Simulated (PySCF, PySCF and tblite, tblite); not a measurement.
# C₇H₉NO: telling isomers apart by computed NMR, part 2 of 4

PySCF and tblite. Atoms count from 0. The steps go on from the part before.

### Step 7. Averages, isomer A: properties at WP04/pcSseg-1 in dimethylsulfoxide

What the job is given:

```
{"job": {"study": "conf", "smiles": "CCc1cccc[n+]1[O-]", "search": {"seed": 8485, "n_embed": 60, "ff_keep": 14, "window": 2.5, "nmax": 4, "temps": [250, 298.15, 350], "t_ref": 298.15, "order": 0.001}, "level": {"nmr": {"xc": "WP04", "basis": "pcSseg-1", "solvent": "dimethylsulfoxide"}, "sp": {"xc": "PBE0", "basis": "def2-SVP", "solvent": "dimethylsulfoxide"}}, "kind": "conf"}, "charge": 0, "multiplicity": 1}
C      2.432882     0.005654    -0.506137
C      1.545476    -0.360596     0.686428
C      0.107411    -0.090832     0.377910
C     -0.563016     1.035827     0.805732
C     -1.891179     1.250474     0.473046
C     -2.526899     0.295048    -0.303922
C     -1.832034    -0.816373    -0.715628
N     -0.534240    -1.016462    -0.392416
O      0.065890    -2.045794    -0.797306
H      3.475759    -0.184172    -0.267636
H      2.159073    -0.601034    -1.365242
H      2.316967     1.056927    -0.762222
H      1.658206    -1.428687     0.886170
H      1.845326     0.206640     1.568158
H     -0.027821     1.752719     1.409460
H     -2.410581     2.132784     0.808895
H     -3.559339     0.407566    -0.594041
H     -2.270641    -1.593372    -1.322906
```

Standard output:

```text
conformer  sym    E(xTB)   E(DFT)   G(298.15 K)  weight  dipole/D
    1     C1      0.000    0.273    0.000   0.5540    4.943
    2     Cs      0.228    0.000    0.129   0.4460    4.848

mean shielding (ppm) by class
class atoms           250 K   298.15 K      350 K
  0 C  0            161.248    161.193    161.154
  1 C  1            144.113    144.081    144.057
  2 C  2             11.673     11.665      11.66
  3 C  3             43.771     43.692     43.633
  4 C  4             44.437      44.43     44.424
  5 C  5             44.359     44.344     44.333
  6 C  6             28.748     28.734     28.723
  7 N  7            -67.896    -67.861    -67.836
  8 O  8            -64.451    -64.165    -63.955
  9 H  9,10,11       30.629     30.634     30.638
 10 H  12,13         29.056     29.052     29.049
 11 H  14              24.5     24.498     24.496
 12 H  15            24.651     24.652     24.653
 13 H  16            24.556     24.557     24.558
 14 H  17              23.7     23.701     23.702
```

The search (ETKDG and KDG, MMFF94s, GFN2-xTB) embedded 60 structures, kept 2 distinct ones after the force field and 2 after xTB; 2 were carried on (window 2.5 kcal/mol at the search's own energies). Energies: PBE0/def2-SVP in dimethylsulfoxide with D3(BJ).

Conformer by conformer (298 K):

```csv
no.,group,mirror pair,ΔE xTB,ΔE DFT,ΔG,weight (%),μ (D),C0–C1–C2–N7 (°),"A, B, C (GHz)"
1,C1,yes,0.00,0.27,0.00,55.4,4.94,79,"2.93, 1.49, 1.07"
2,Cs,no,0.23,0.00,0.13,44.6,4.85,180,"2.72, 1.52, 0.99"
```

Energies in kcal/mol. ΔG holds xTB vibrations and rotation, symmetry numbers and mirror pairs.

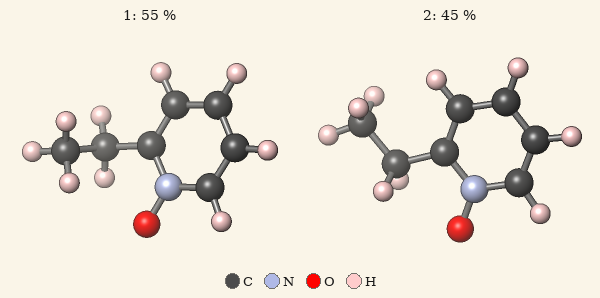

The conformers with their weights.

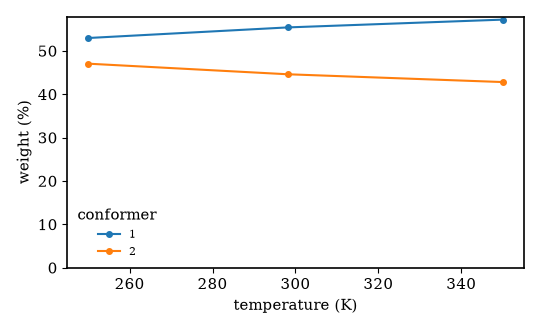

Weights against temperature.

How the weights hang on the way they are made:

```csv
scheme,1,2,mean μ (D)
DFT free energy,55,45,4.90
"DFT energy, symmetry counted",56,44,4.90
DFT energy alone,39,61,4.88
"xTB energy, symmetry counted",75,25,4.92
xTB free energy,74,26,4.92
lowest conformer only,100,0,4.94
equal weights,50,50,4.90
conformers found from three starts alone,100,0,4.94
```

Shifts against references run at the same level (¹H TMS 31.98, ¹³C TMS 175.9 ppm of shielding), by class of atoms, at 298 K:

```csv
atoms,environment,no. 1,no. 2,average
C2,substituted aromatic carbon next to a ring nitrogen,164.4,164.1,164.3
C6,aromatic CH next to a ring nitrogen,147.5,146.9,147.2
C3,aromatic CH,133.7,130.4,132.3
C5,aromatic CH,131.9,131.3,131.6
C4,aromatic CH,131.7,131.3,131.5
C1,sp3 CH2 on an aromatic ring,32.5,31.1,31.9
C0,methyl carbon,15.7,13.5,14.8
H17,hydrogen on an aromatic CH next to a ring nitrogen,8.26,8.30,8.28
H14,hydrogen on an aromatic CH,7.52,7.43,7.48
H16,hydrogen on an aromatic CH,7.40,7.44,7.42
H15,hydrogen on an aromatic CH,7.30,7.36,7.32
"H12, H13",hydrogen on an sp3 CH2 on an aromatic ring,3.00,2.83,2.93
"H9, H10, H11",hydrogen on a methyl carbon,1.25,1.46,1.34
N7,cationic ring nitrogen,-67.2 (σ),-68.7 (σ),-67.9 (σ)
O8,oxygen bonded to N,-58.9 (σ),-70.7 (σ),-64.2 (σ)
```

Effective distances for nuclear Overhauser effects, ⟨r⁻⁶⟩^(−1/6) over all pairs of two classes (Å): H14···H15 2.48; H16···H17 2.49; H15···H16 2.50; H9···H12 2.60; H9···H14 2.85; H12···H14 2.90.

### Step 8. GFN2-xTB relaxation, isomer B, conformer 1

What the job is given:

```
{"job": {"xc": "GFN2-xTB", "basis": "xTB", "kind": "relax"}, "charge": 0, "multiplicity": 1}
C      2.453300     0.510400    -0.479600
C      1.655200    -0.421500     0.414600
C      0.183500    -0.280100     0.235700
C     -0.506700    -1.013300    -0.743800
C     -1.878400    -0.860600    -0.903700
C     -2.570800     0.055000    -0.119800
N     -1.915200     0.813000     0.839100
O     -2.548500     1.646600     1.560900
C     -0.546500     0.633800     1.007300
H      2.230300     0.315400    -1.531100
H      2.191900     1.558400    -0.277700
H      3.515800     0.380400    -0.315400
H      1.912700    -0.231100     1.482800
H      1.958600    -1.464500     0.223000
H      0.028600    -1.724200    -1.357500
H     -2.412300    -1.436200    -1.648800
H     -3.623400     0.258800    -0.171900
H     -0.136700     1.265900     1.774400
```

Standard output:

```text
step      E/eV     max force
  0    -721.34758    1.488
  1    -721.43676    0.629
  2    -721.45492    0.336
  3    -721.46504    0.217
  4    -721.46927    0.134
  5    -721.47117    0.094
  6    -721.47261    0.117
  7    -721.47380    0.120
  8    -721.47481    0.079
  9    -721.47544    0.070
 10    -721.47586    0.057
 11    -721.47616    0.050
 12    -721.47641    0.038
 13    -721.47641    0.038
 14    -721.47652    0.035
 15    -721.47671    0.035
 16    -721.47680    0.033
 17    -721.47705    0.032
 18    -721.47722    0.035
 19    -721.47738    0.033
 20    -721.47752    0.029
 21    -721.47770    0.030
 22    -721.47787    0.031
 23    -721.47803    0.035
 24    -721.47815    0.033
 25    -721.47826    0.022
 26    -721.47835    0.018
 27    -721.47840    0.021
 28    -721.47844    0.017
 29    -721.47849    0.016
 30    -721.47855    0.019
 31    -721.47863    0.018
 32    -721.47869    0.025
 33    -721.47877    0.027
 34    -721.47886    0.023
 35    -721.47897    0.023
 36    -721.47906    0.020
 37    -721.47913    0.020
 38    -721.47919    0.017
 39    -721.47925    0.017
 40    -721.47928    0.012
 41    -721.47930    0.007
 42    -721.47930    0.006
 43    -721.47931    0.006
 44    -721.47932    0.005
 45    -721.47932    0.004
```

Relaxing gained 0.132 eV and moved the atoms by 0.05 Å on average (rms).

### Step 9. Shieldings, isomer B, conformer 1: WP04/pcSseg-1 in dimethylsulfoxide

What the job is given:

```
{"job": {"xc": "WP04", "basis": "pcSseg-1", "solvent": "dimethylsulfoxide", "kind": "nmr", "pop": false}, "charge": 0, "multiplicity": 1}
C      2.401712     0.521991    -0.480650
C      1.649744    -0.433176     0.448568
C      0.169344    -0.298240     0.244958
C     -0.496334    -1.035624    -0.730351
C     -1.856213    -0.833736    -0.900321
C     -2.522837     0.080014    -0.119359
N     -1.879436     0.802625     0.827198
O     -2.498051     1.635443     1.532373
C     -0.551271     0.605588     0.996634
H      2.166736     0.304675    -1.519982
H      2.120178     1.551521    -0.273361
H      3.474430     0.419995    -0.338325
H      1.903842    -0.203714     1.484229
H      1.956574    -1.458840     0.236874
H      0.037327    -1.750163    -1.336026
H     -2.407404    -1.387722    -1.643924
H     -3.579754     0.276224    -0.208304
H     -0.097346     1.209456     1.768110
```

Standard output:

```text
coarse grid: 15336 points
cycle   1  E = -411.1562916347  dE =  1.509e+00  |g| = 1.136e+00  |ddm| = 4.164e+00
cycle   2  E = -410.1103848545  dE =  1.046e+00  |g| = 2.378e+00  |ddm| = 3.652e+00
cycle   3  E = -411.3386651296  dE = -1.228e+00  |g| = 5.185e-01  |ddm| = 3.254e+00
cycle   4  E = -411.3962587340  dE = -5.759e-02  |g| = 1.889e-01  |ddm| = 5.970e-01
cycle   5  E = -411.4003818156  dE = -4.123e-03  |g| = 1.283e-01  |ddm| = 2.171e-01
cycle   6  E = -411.4042602003  dE = -3.878e-03  |g| = 1.752e-02  |ddm| = 1.254e-01
cycle   7  E = -411.4043259851  dE = -6.578e-05  |g| = 5.790e-03  |ddm| = 1.661e-02
cycle   8  E = -411.4043339070  dE = -7.922e-06  |g| = 1.203e-03  |ddm| = 5.803e-03
final grid: 149008 points
cycle   9  E = -411.4984279117  dE = -7.481e-05  |g| = 1.098e-02  |ddm| = 5.650e-02
cycle  10  E = -411.4983742821  dE =  5.363e-05  |g| = 1.922e-02  |ddm| = 2.530e-02
cycle  11  E = -411.4984523971  dE = -7.811e-05  |g| = 4.491e-03  |ddm| = 1.957e-02
cycle  12  E = -411.4984565140  dE = -4.117e-06  |g| = 5.544e-04  |ddm| = 4.113e-03
cycle  13  E = -411.4984565597  dE = -4.564e-08  |g| = 3.083e-04  |ddm| = 5.376e-04
cycle  14  E = -411.4984565804  dE = -2.068e-08  |g| = 6.682e-05  |ddm| = 2.621e-04
cycle  15  E = -411.4984565813  dE = -9.869e-10  |g| = 2.295e-05  |ddm| = 7.211e-05
converged SCF energy = -411.4984565813

GIAO shielding tensors (ppm)
atom      isotropic    diamagn.    paramagn.     s11        s22        s33       span
  0 C      152.828     247.809     -94.981    142.426    143.048    173.008     30.582
  1 C      142.127     247.970    -105.844    132.578    134.598    159.204     26.627
  2 C       21.977     264.875    -242.898    -72.656    -17.797    156.385    229.041
  3 C       43.890     253.110    -209.219    -55.963     25.666    161.968    217.932
  4 C       41.921     257.957    -216.036    -69.273     32.940    162.095    231.368
  5 C       31.220     247.605    -216.385    -47.660     23.759    117.560    165.221
  6 N      -71.743     320.641    -392.384   -194.871   -144.185    123.828    318.699
  7 O      -60.886     403.622    -464.507   -228.843   -102.752    148.938    377.781
  8 C       28.976     251.233    -222.257    -48.020     27.220    107.728    155.748
  9 H       30.838      31.311      -0.473     26.785     30.223     35.505      8.720
 10 H       30.887      31.312      -0.424     26.771     30.260     35.631      8.860
 11 H       30.561      27.160       3.401     27.002     27.148     37.532     10.530
 12 H       29.377      30.929      -1.552     25.415     28.543     34.173      8.758
 13 H       29.291      30.832      -1.541     25.509     28.253     34.111      8.603
 14 H       24.821      34.260      -9.439     22.098     23.464     28.902      6.804
 15 H       24.541      29.906      -5.365     21.785     24.439     27.400      5.615
 16 H       23.955      28.750      -4.795     20.711     24.182     26.972      6.261
 17 H       23.934      33.123      -9.189     20.356     22.536     28.912      8.556
```

Wall time 30 s (1 thread of Intel Xeon Platinum 8488C, shared host).

Key values: HOMO -7.62 eV, LUMO -3.22 eV; dipole 6.33 D.

### Step 10. Single-point energy, isomer B, conformer 1: PBE0/def2-SVP in dimethylsulfoxide

The job, as its differences from that of step 9:

```diff
@@ -1,2 +1,2 @@
-{"job": {"xc": "WP04", "basis": "pcSseg-1", "solvent": "dimethylsulfoxide", "kind": "nmr", "pop": false}, "charge": 0, "multiplicity": 1}
+{"job": {"xc": "PBE0", "basis": "def2-SVP", "solvent": "dimethylsulfoxide", "kind": "sp"}, "charge": 0, "multiplicity": 1}
 C      2.401712     0.521991    -0.480650
```

Standard output:

```text
coarse grid: 15336 points
cycle   1  E = -401.1225799202  dE =  1.651e+00  |g| = 8.675e-01  |ddm| = 4.734e+00
cycle   2  E = -400.6511340680  dE =  4.714e-01  |g| = 1.741e+00  |ddm| = 3.137e+00
cycle   3  E = -401.2562524140  dE = -6.051e-01  |g| = 2.546e-01  |ddm| = 2.475e+00
cycle   4  E = -401.2694911884  dE = -1.324e-02  |g| = 1.117e-01  |ddm| = 4.050e-01
cycle   5  E = -401.2720961588  dE = -2.605e-03  |g| = 3.366e-02  |ddm| = 1.387e-01
cycle   6  E = -401.2723731220  dE = -2.770e-04  |g| = 5.815e-03  |ddm| = 4.451e-02
cycle   7  E = -401.2723807893  dE = -7.667e-06  |g| = 2.119e-03  |ddm| = 7.382e-03
final grid: 149008 points
cycle   8  E = -401.3333322828  dE = -2.946e-05  |g| = 1.098e-02  |ddm| = 4.145e-02
cycle   9  E = -401.3332812859  dE =  5.100e-05  |g| = 1.924e-02  |ddm| = 3.336e-02
cycle  10  E = -401.3333586684  dE = -7.738e-05  |g| = 2.333e-03  |ddm| = 2.406e-02
cycle  11  E = -401.3333599048  dE = -1.236e-06  |g| = 2.578e-04  |ddm| = 2.817e-03
cycle  12  E = -401.3333599174  dE = -1.264e-08  |g| = 1.420e-04  |ddm| = 3.836e-04
cycle  13  E = -401.3333599221  dE = -4.682e-09  |g| = 3.851e-05  |ddm| = 1.642e-04
cycle  14  E = -401.3333599225  dE = -3.523e-10  |g| = 9.696e-06  |ddm| = 4.891e-05
converged SCF energy = -401.3333599225
```

It took 12 s on 1 thread of Intel Xeon Platinum 8488C, shared host.

In short: HOMO -6.28 eV, LUMO -0.92 eV; dipole 5.77 D.

### Step 11. The ensemble, isomer B: properties at WP04/pcSseg-1 in dimethylsulfoxide

What the job is given:

```
{"job": {"study": "conf", "smiles": "CCc1ccc[n+]([O-])c1", "search": {"seed": 8485, "n_embed": 60, "ff_keep": 14, "window": 2.5, "nmax": 4, "temps": [250, 298.15, 350], "t_ref": 298.15, "order": 0.001}, "level": {"nmr": {"xc": "WP04", "basis": "pcSseg-1", "solvent": "dimethylsulfoxide"}, "sp": {"xc": "PBE0", "basis": "def2-SVP", "solvent": "dimethylsulfoxide"}}, "kind": "conf"}, "charge": 0, "multiplicity": 1}
C      2.401712     0.521991    -0.480650
C      1.649744    -0.433176     0.448568
C      0.169344    -0.298240     0.244958
C     -0.496334    -1.035624    -0.730351
C     -1.856213    -0.833736    -0.900321
C     -2.522837     0.080014    -0.119359
N     -1.879436     0.802625     0.827198
O     -2.498051     1.635443     1.532373
C     -0.551271     0.605588     0.996634
H      2.166736     0.304675    -1.519982
H      2.120178     1.551521    -0.273361
H      3.474430     0.419995    -0.338325
H      1.903842    -0.203714     1.484229
H      1.956574    -1.458840     0.236874
H      0.037327    -1.750163    -1.336026
H     -2.407404    -1.387722    -1.643924
H     -3.579754     0.276224    -0.208304
H     -0.097346     1.209456     1.768110
```

Standard output:

```text
conformer  sym    E(xTB)   E(DFT)   G(298.15 K)  weight  dipole/D
    1     C1      0.000    0.000    0.000   1.0000    5.774

mean shielding (ppm) by class
class atoms           250 K   298.15 K      350 K
  0 C  0            152.828    152.828    152.828
  1 C  1            142.127    142.127    142.127
  2 C  2             21.977     21.977     21.977
  3 C  3              43.89      43.89      43.89
  4 C  4             41.921     41.921     41.921
  5 C  5              31.22      31.22      31.22
  6 N  6            -71.743    -71.743    -71.743
  7 O  7            -60.886    -60.886    -60.886
  8 C  8             28.976     28.976     28.976
  9 H  9,10,11       30.762     30.762     30.762
 10 H  12,13         29.334     29.334     29.334
 11 H  14            24.821     24.821     24.821
 12 H  15            24.541     24.541     24.541
 13 H  16            23.955     23.955     23.955
 14 H  17            23.934     23.934     23.934
```

The search (ETKDG and KDG, MMFF94s, GFN2-xTB) embedded 60 structures, kept 1 distinct ones after the force field and 1 after xTB; 1 was carried on (window 2.5 kcal/mol at the search's own energies). Energies: PBE0/def2-SVP in dimethylsulfoxide with D3(BJ).

The conformers at 298 K:

```csv
no.,group,mirror pair,ΔE xTB,ΔE DFT,ΔG,weight (%),μ (D),C0–C1–C2–C3 (°),"A, B, C (GHz)"
1,C1,yes,0.00,0.00,0.00,100.0,5.77,87,"3.12, 1.21, 0.94"
```

Energies in kcal/mol. ΔG holds xTB vibrations and rotation, symmetry numbers and mirror pairs.

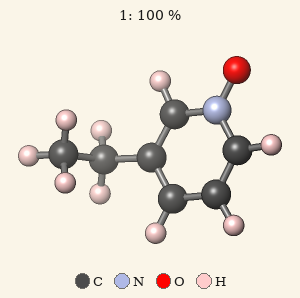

The one conformer.

Shifts against references run at the same level (¹H TMS 31.98, ¹³C TMS 175.9 ppm of shielding), by class of atoms, at 298 K:

```csv
atoms,environment,average
C2,substituted aromatic carbon,154.0
C8,aromatic CH next to a ring nitrogen,147.0
C5,aromatic CH next to a ring nitrogen,144.7
C4,aromatic CH,134.0
C3,aromatic CH,132.1
C1,sp3 CH2 on an aromatic ring,33.8
C0,methyl carbon,23.1
H17,hydrogen on an aromatic CH next to a ring nitrogen,8.04
H16,hydrogen on an aromatic CH next to a ring nitrogen,8.02
H15,hydrogen on an aromatic CH,7.44
H14,hydrogen on an aromatic CH,7.16
"H12, H13",hydrogen on an sp3 CH2 on an aromatic ring,2.64
"H9, H10, H11",hydrogen on a methyl carbon,1.21
N6,cationic ring nitrogen,-71.7 (σ)
O7,oxygen bonded to N,-60.9 (σ)
```

Effective distances for nuclear Overhauser effects, ⟨r⁻⁶⟩^(−1/6) over all pairs of two classes (Å): H14···H15 2.49; H15···H16 2.49; H9···H12 2.60; H12···H17 2.73; H12···H14 2.76; H9···H14 3.42; H9···H17 3.49.

### Step 12. GFN2-xTB relaxation, isomer C, conformer 1

What the job is given:

```
{"job": {"xc": "GFN2-xTB", "basis": "xTB", "kind": "relax"}, "charge": 0, "multiplicity": 1}
C     -2.519000    -0.090700    -0.382400
C     -1.593100     0.109500     0.789300
C     -0.131500     0.053100     0.381100
C      0.521700     1.229400    -0.025500
C      1.855700     1.156900    -0.411800
N      2.543100    -0.039500    -0.445700
O      3.761700    -0.078500    -0.815300
C      1.890100    -1.184100    -0.053100
C      0.554900    -1.161300     0.351000
H     -3.573200    -0.049400    -0.042400
H     -2.386600     0.691600    -1.137300
H     -2.367200    -1.059600    -0.864200
H     -1.803300     1.065800     1.297400
H     -1.774000    -0.668300     1.551600
H      0.008300     2.190400    -0.014000
H      2.446700     2.003300    -0.725700
H      2.497500    -2.072300    -0.106200
H      0.059500    -2.089900     0.641500
```

Standard output:

```text
step      E/eV     max force
  0    -721.35249    1.175
  1    -721.42487    0.603
  2    -721.45042    0.439
  3    -721.46647    0.217
  4    -721.47050    0.155
  5    -721.47164    0.086
  6    -721.47295    0.073
  7    -721.47369    0.054
  8    -721.47405    0.041
  9    -721.47428    0.034
 10    -721.47428    0.033
 11    -721.47438    0.028
 12    -721.47454    0.022
 13    -721.47461    0.021
 14    -721.47467    0.019
 15    -721.47473    0.024
 16    -721.47483    0.023
 17    -721.47493    0.025
 18    -721.47502    0.021
 19    -721.47511    0.028
 20    -721.47520    0.035
 21    -721.47528    0.023
 22    -721.47537    0.025
 23    -721.47546    0.025
 24    -721.47558    0.031
 25    -721.47568    0.033
 26    -721.47575    0.021
 27    -721.47579    0.019
 28    -721.47581    0.020
 29    -721.47584    0.017
 30    -721.47588    0.015
 31    -721.47592    0.013
 32    -721.47596    0.014
 33    -721.47599    0.018
 34    -721.47602    0.019
 35    -721.47606    0.013
 36    -721.47609    0.012
 37    -721.47612    0.011
 38    -721.47615    0.014
 39    -721.47618    0.014
 40    -721.47621    0.012
 41    -721.47623    0.011
 42    -721.47625    0.007
 43    -721.47626    0.007
 44    -721.47626    0.005
 45    -721.47627    0.004
 46    -721.47627    0.004
```

Gain 0.124 eV; displacement 0.04 Å root mean square.

[end of part 2 of 4]
